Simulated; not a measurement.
## Electronic structure of C$_{2}$H$_{6}$ (SMILES CC) in real space

The calculation's input:

```
crystal:
  periodic: [false, false, false]
  atoms:
    - {symbol: C, position_ang: [-0.326800, 0.132200, -0.672500]}
    - {symbol: C, position_ang: [0.326800, -0.132200, 0.672500]}
    - {symbol: H, position_ang: [0.070500, -0.529600, -1.445900]}
    - {symbol: H, position_ang: [-1.407100, -0.025700, -0.629000]}
    - {symbol: H, position_ang: [-0.158600, 1.160200, -1.002400]}
    - {symbol: H, position_ang: [-0.070400, 0.529600, 1.445900]}
    - {symbol: H, position_ang: [1.407100, 0.025600, 0.628900]}
    - {symbol: H, position_ang: [0.158500, -1.160100, 1.002500]}
basis:
  gaussian:
    orbitals: ANO-R1.json
hamiltonian:
  xc: {name: PBE-QIDH}
  pseudopotentials:
    relativity: none
output:
  forces: true
  orbitals: {seedname: orbitals}
```

Launched as:

```sh
dft run input.yaml --threads 1 --pin off --max-ram 2610MiB --events-out events.jsonl --progress --plain --runs-dir runs
```

Geometry: PBE0-D4/def2-TZVP.

Computed with an electronic-structure code, isolated molecule in a Gaussian basis; Kohn-Sham density functional theory, functional PBE-QIDH.

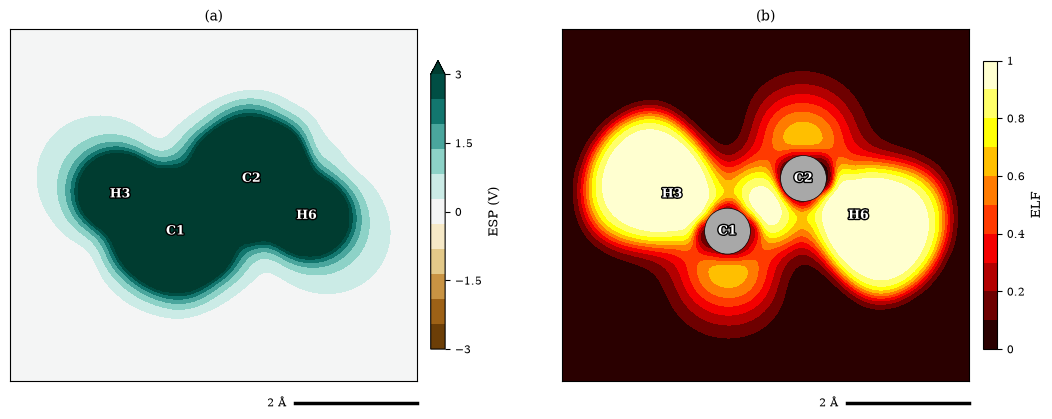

Figure 1. (a) electrostatic potential; (b) ELF on the plane of atoms C2, C1 and H3. Grey discs cover the atomic cores in the ELF map.

### What does the map show?

The section cuts through C and H sites.
C–C (1.52 Å): the ELF peaks at about 0.95 between the atoms (localised, covalent bonding).
C–H (1.09 Å): the ELF climbs to about 1 towards the hydrogen, as it does in any bond to H; a covalent bond by its length.
The potential has no marked negative region in this plane.

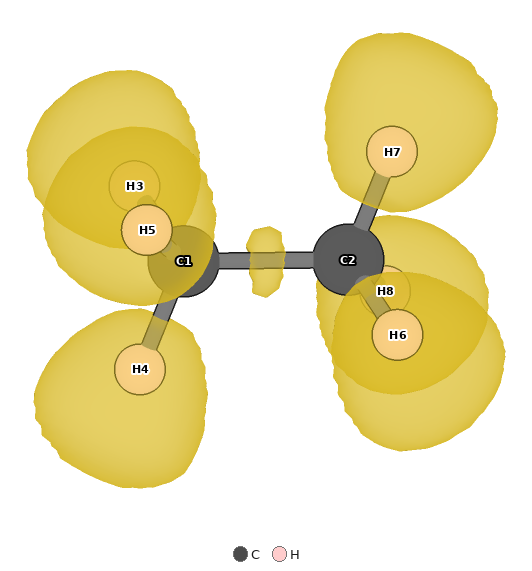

Figure 2. Isosurface of the electron localisation function at 0.9 (yellow), seen at a tilt. Core shells and regions of very low density are left out.

### Identify the bonds, lone pairs and shells in this picture.

The ELF exceeds this value in one region between bonded C–C atoms (shared pairs) and six regions around hydrogen nuclei.

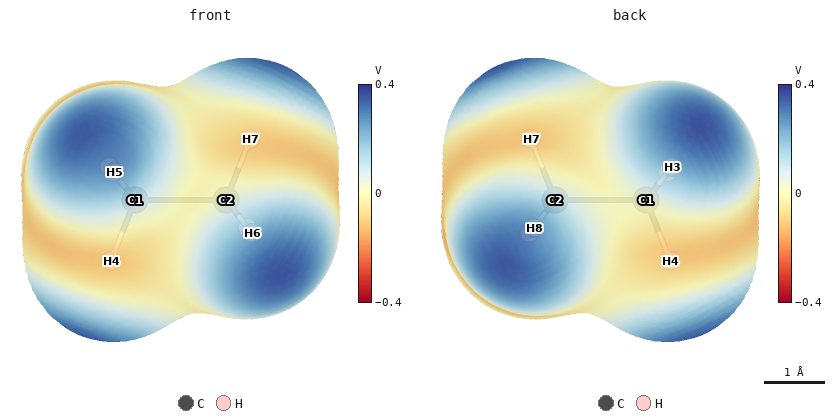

Figure 3. The electrostatic potential painted on the density surface at 0.001 e/bohr³, seen across its widest extent and from behind; red is negative and blue positive.

### Where is the surface potential most negative and most positive?

The most negative region (about −0.1 V) lies over C1 and C2, the most positive (about +0.4 V) over the H atoms.

### How polar is the molecule by this calculation?

Its dipole moment is zero.

Time and hardware: the run behind this (8 atoms in its input) needed 6 s on one thread of Arm Neoverse V1. The host was shared, and the program was a development build.
